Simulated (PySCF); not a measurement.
# Run report: Ge₂BNH₈, geometry relaxation

- system: Ge₂BNH₈, SMILES B[N]([GeH3])[GeH3]
- method: PBE0-D3(BJ)/def2-SVP geometry optimisation, gas phase (PySCF 2.14.0)

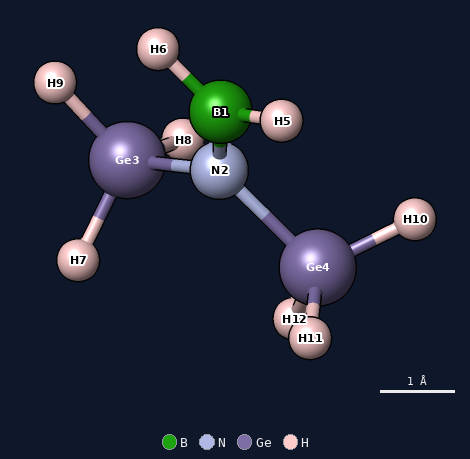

**Figure 1.** The input geometry (ball-and-stick view, seen at a tilt; atoms are numbered from 1 in the order of the input). Sticks mark near contacts.

Results in brief:

| quantity | value |
| --- | --- |
| outcome | converged |
| total energy | −4237.232739 hartree |
| dipole moment | 1.55 D |
| point group | C1 |
| hardware | 1 CPU thread, shared host |
| wall time | 30 s |
| peak memory | 0.56 GiB |

Input:
```
{"job": {"xc": "PBE0", "basis": "def2-SVP", "d3": "d3bj", "grid": 1, "shake": 0.01, "kind": "geom"}, "charge": 0, "multiplicity": 1}
B     -0.327760     1.612200    -0.484700
N     -0.098100     0.315480    -0.097200
Ge    -1.423940    -0.943840     0.189120
Ge     1.678090    -0.258040     0.152490
H      0.552890     2.364600    -0.666750
H     -1.462190     1.992390    -0.648320
H     -1.263330    -1.447360     1.609280
H     -1.157300    -2.091640    -0.742570
H     -2.737960    -0.302690    -0.015430
H      2.404930    -0.136240    -1.118570
H      2.294400     0.566320     1.226580
H      1.579970    -1.699450     0.587040
```

The first line tells a small driver script what to run in PySCF; the rest is the geometry in Å.

Launched with:
```bash
OMP_NUM_THREADS=1 python <driver script> task.json out
```

The program's output:
```
step   0  E = -4237.22589360  max force = 0.022922
step   1  E = -4237.23203205  max force = 0.007778
step   2  E = -4237.23272683  max force = 0.001294
step   3  E = -4237.23273905  max force = 0.000362
optimisation converged
```

Trajectory as extended XYZ (Å, eV, eV/Å), 4 frames, from step=0 to step=3:
```
12
Properties=species:S:1:pos:R:3:forces:R:3 step=0 energy=-115300.78945
B    -0.3278    1.6122   -0.4847   -1.0824   0.4214  -0.1842
N    -0.0981    0.3155   -0.0972    0.7669  -1.0555   0.3152
Ge   -1.4239   -0.9438    0.1891    0.6907   0.0390   0.2908
Ge    1.6781   -0.2580    0.1525   -1.1787   0.0211   0.3194
H     0.5529    2.3646   -0.6667    0.8993   0.6474  -0.1367
H    -1.4622    1.9924   -0.6483   -0.2010   0.0989  -0.0369
H    -1.2633   -1.4474    1.6093   -0.0098  -0.1643   0.4636
H    -1.1573   -2.0916   -0.7426    0.0243  -0.5427  -0.4857
H    -2.7380   -0.3027   -0.0154   -1.0004   0.4727  -0.2114
H     2.4049   -0.1362   -1.1186    0.6695   0.1137  -1.1516
H     2.2944    0.5663    1.2266    0.4106   0.5219   0.6609
H     1.5800   -1.6994    0.5870    0.0109  -0.5735   0.1566
12
Properties=species:S:1:pos:R:3:forces:R:3 step=1 energy=-115300.95648
B    -0.6592    1.7255   -0.6918    0.1123  -0.0051   0.0046
N    -0.3850    0.4068   -0.2936   -0.1528   0.0169   0.0003
Ge   -1.7377   -0.8494    0.0022   -0.1740  -0.0528  -0.0387
Ge    1.3904   -0.1103   -0.0496    0.3597  -0.0106  -0.1013
H     0.2639    2.5011   -0.8760   -0.0409  -0.0597   0.0203
H    -1.7988    2.1026   -0.8552   -0.0540  -0.0121  -0.0022
H    -1.6151   -1.3747    1.4567   -0.0153   0.0678  -0.1656
H    -1.5263   -2.0372   -0.9794   -0.0465   0.1858   0.1466
H    -3.1094   -0.1577   -0.2292    0.3162  -0.1257   0.0327
H     2.1658    0.0330   -1.4007   -0.2169  -0.0280   0.4000
H     2.0377    0.7651    1.0616   -0.1254  -0.1746  -0.2405
H     1.3478   -1.5997    0.3908    0.0374   0.1980  -0.0560
12
Properties=species:S:1:pos:R:3:forces:R:3 step=2 energy=-115300.97539
B    -0.6635    1.7150   -0.6888    0.0665   0.0180  -0.0007
N    -0.3831    0.3991   -0.2913   -0.0466  -0.0102   0.0079
Ge   -1.7399   -0.8460    0.0001   -0.0246  -0.0062  -0.0039
Ge    1.3970   -0.1129   -0.0496    0.0384   0.0163  -0.0404
H     0.2567    2.4905   -0.8694   -0.0111   0.0010   0.0006
H    -1.8075    2.0845   -0.8529   -0.0037  -0.0110   0.0009
H    -1.6300   -1.3654    1.4457    0.0021  -0.0046   0.0130
H    -1.5426   -2.0242   -0.9724   -0.0027  -0.0077  -0.0039
H    -3.0819   -0.1417   -0.2376    0.0148   0.0003  -0.0051
H     2.1575    0.0384   -1.3788   -0.0237   0.0036   0.0292
H     2.0348    0.7582    1.0438   -0.0073   0.0038  -0.0005
H     1.3767   -1.5904    0.3871   -0.0022  -0.0031   0.0029
12
Properties=species:S:1:pos:R:3:forces:R:3 step=3 energy=-115300.97572
B    -0.6573    1.7151   -0.6880   -0.0186   0.0035  -0.0024
N    -0.3851    0.3975   -0.2906   -0.0035  -0.0181   0.0088
Ge   -1.7417   -0.8491    0.0003   -0.0004   0.0140  -0.0013
Ge    1.3959   -0.1120   -0.0503    0.0140   0.0064  -0.0053
H     0.2612    2.4923   -0.8678    0.0094  -0.0166   0.0065
H    -1.8012    2.0846   -0.8538   -0.0054   0.0036  -0.0018
H    -1.6333   -1.3672    1.4472    0.0026   0.0010   0.0000
H    -1.5450   -2.0286   -0.9711    0.0024  -0.0024  -0.0014
H    -3.0808   -0.1431   -0.2404   -0.0065   0.0058  -0.0051
H     2.1520    0.0440   -1.3783    0.0033   0.0031  -0.0078
H     2.0302    0.7612    1.0428    0.0014   0.0042   0.0070
H     1.3793   -1.5897    0.3857    0.0012  -0.0046   0.0028
```

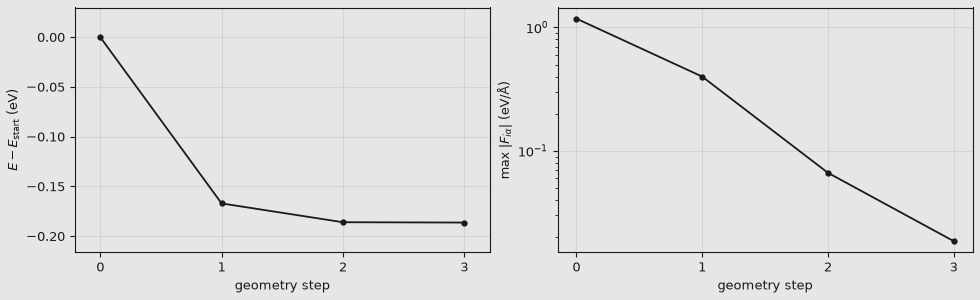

**Figure 2.** Progress of the relaxation, step by step (steps are counted from 0).

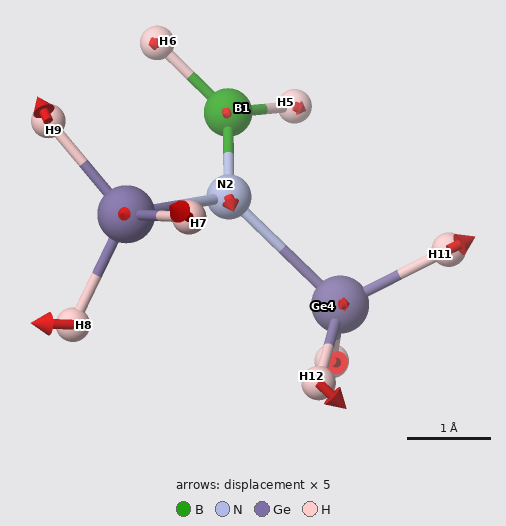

**Figure 3.** The starting structure with the displacements as red arrows, magnified 5 times (ball-and-stick view, seen at a tilt). The two geometries are laid on each other by the best rigid fit. After 3 geometry steps the energy has fallen by 0.186 eV. Largest force component: 1.2 eV/Å at the start, 0.019 eV/Å at the end. H8 moves most after the best rigid fit: 0.11 Å. By element the largest moves are H 0.11 Å, N 0.04 Å, Ge 0.03 Å, B 0.02 Å. Among the contacts that change: Ge4–H10 1.469 → 1.536 Å, Ge3–H9 1.476 → 1.533 Å, Ge4–H11 1.488 → 1.536 Å, B1–H5 1.173 → 1.217 Å. Among the angles that change: Ge3–N2–Ge4 116.6° → 119.4°, B1–N2–Ge3 124.5° → 122.1°, H8–Ge3–H9 113.8° → 111.4°. (Atoms are counted from 1 in the order of the input.)

Hardware: one thread of Arm Neoverse V2. The machine was shared with other jobs.
